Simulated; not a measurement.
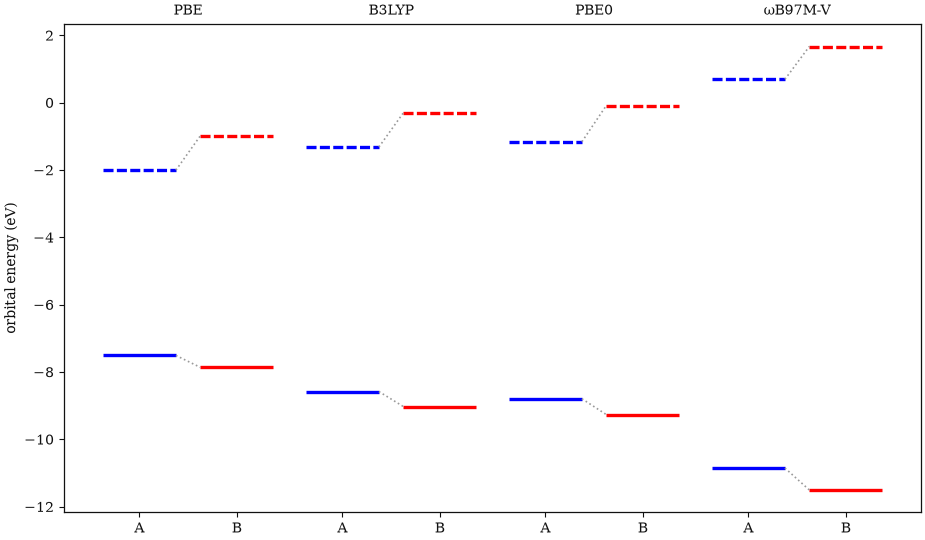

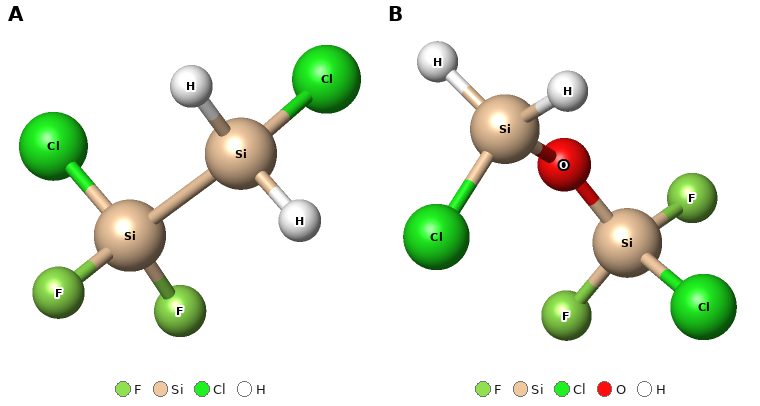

One change: A, Si₂H₂Cl₂F₂ (SMILES F[Si](F)(Cl)[SiH2]Cl), becomes B, Si₂H₂OCl₂F₂ (SMILES F[Si](F)(Cl)O[SiH2]Cl). SiH₂Cl (bound through Si) on Si is replaced by SiH₂OCl (bound through O). HOMO (solid) and LUMO (dashed) computed in def2-TZVPP at PBE0-D4/def2-TZVP geometries, both minima by their frequencies, gas phase. Empty levels above zero depend strongly on the basis.

Q: What does the change do to HOMO and LUMO?

A: PBE: the HOMO falls by 0.35 eV, the LUMO rises by 1.02 eV, and the separation goes from 5.50 to 6.88 eV. B3LYP: the HOMO falls by 0.44 eV, the LUMO rises by 1.01 eV, and the separation goes from 7.26 to 8.72 eV. PBE0: the HOMO falls by 0.47 eV, the LUMO rises by 1.08 eV, and the separation goes from 7.63 to 9.18 eV. ωB97M-V: the HOMO falls by 0.65 eV, the LUMO rises by 0.97 eV, and the separation goes from 11.55 to 13.17 eV.

Q: Do the functionals agree on the effect?

A: They agree on the direction for both levels; the HOMO shift lies between −0.65 and −0.35 eV and the LUMO shift between 0.97 and 1.08 eV, while the separations themselves differ by up to 6.3 eV between functionals.

Caveats: one conformer of each flexible molecule.
